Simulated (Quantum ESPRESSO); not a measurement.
# AlAs, zinc blende: band edges under a change of volume

How fast do the gaps move when the cell is scaled evenly? The geometries come from a scalar-relativistic relaxation.

Calculated with Quantum ESPRESSO 7.5, PBE+SOC, PseudoDojo fr-pbe-0.4 fully relativistic norm-conserving potentials, cutoff 1170 eV, Fermi–Dirac smearing 0.02 eV, k-mesh 8×8×8, no spin polarisation.

Reference cell, relaxed at zero pressure with PBE (F-43m): a = 4.0503 Å, b = 4.0503 Å, c = 4.0503 Å, α = 60.00°, β = 60.00°, γ = 60.00°.

```
atom       x       y       z
  As  0.7500  0.7500  0.7500
  Al  0.0000  0.0000  0.0000
```

Levels are read on the k-mesh and along lines from Γ to X = (0.5, 0, 0.5), L = (0.5, 0.5, 0.5), K = (0.375, 0.375, 0.75) and W = (0.5, 0.25, 0.75) in the reciprocal basis of this cell (the letters only name these points), and count from the highest filled level.

| ln(V/V0) | gap (eV) | direct gap at Γ (eV) | lowest empty at X (eV) | lowest empty at L (eV) |
| --- | --- | --- | --- | --- |
| −0.0619 | 1.292 | 2.159 | 1.292 | 2.144 |
| −0.0408 | 1.331 | 1.992 | 1.331 | 2.066 |
| −0.0202 | 1.367 | 1.831 | 1.367 | 1.990 |
| 0.0000 | 1.401 | 1.675 | 1.401 | 1.917 |
| 0.0392 | 1.379 | 1.379 | 1.463 | 1.777 |
| 0.0583 | 1.238 | 1.238 | 1.492 | 1.711 |

**Question.** Fit the direct gap at Γ and give it at ln(V/V0) = 0.0198, a row left out above.

A straight line through the 6 rows: the means are −0.004233 for ln(V/V0) and 1.7123 for the level, Σ(Δx)² = 0.01073 and ΣΔxΔy = −0.08218, so the slope is −0.08218/0.01073 = −7.6569 and the intercept 1.7123 − (−7.6569)(−0.004233) = 1.6799.

The slope is the volume deformation potential of this gap, −7.66 eV, as a mean over the range. The line gives 1.528 eV. The run itself gives 1.525 eV, so the estimate misses by 0.003 eV; the fitted rows themselves lie up to 0.005 eV off the law.

The lowest empty level changes place along the table: at X at −0.0619, at Γ at 0.0392.

The gap is direct at Γ at ln(V/V0) = 0.0392 and 0.0583 and indirect in the other rows. Semilocal functionals give gaps that are too small, and the error differs from valley to valley, so the order of close valleys can be wrong too.

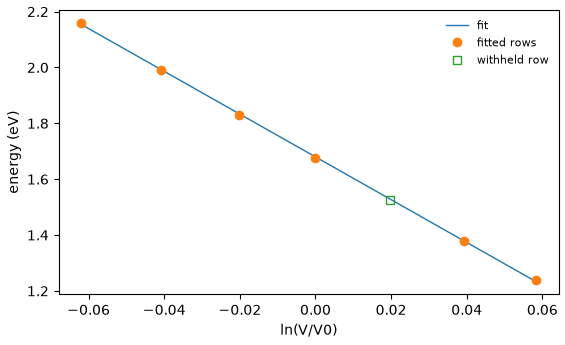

The fitted law, the rows behind it and the withheld row.

Measured cost of this study's runs, whether or not they are used above (Quantum ESPRESSO's pw.x, AlAs, 2 atoms, k-mesh 8×8×8, cutoff 1170.1 eV), all on 4 MPI ranks of Arm Neoverse V1, shared host:

| run | level | runs | wall time |
| --- | --- | --- | --- |
| cell relaxation | PBE | 1 | 18 s |
| SCF and bands at fixed density | PBE, spin-orbit | 7 | 65 to 69 s each |

[Logs are printed without paths, hosts, clocks, repeated set-up lines and the standing remarks that a program may print on its own settings, such as how far it seeks lower states.]
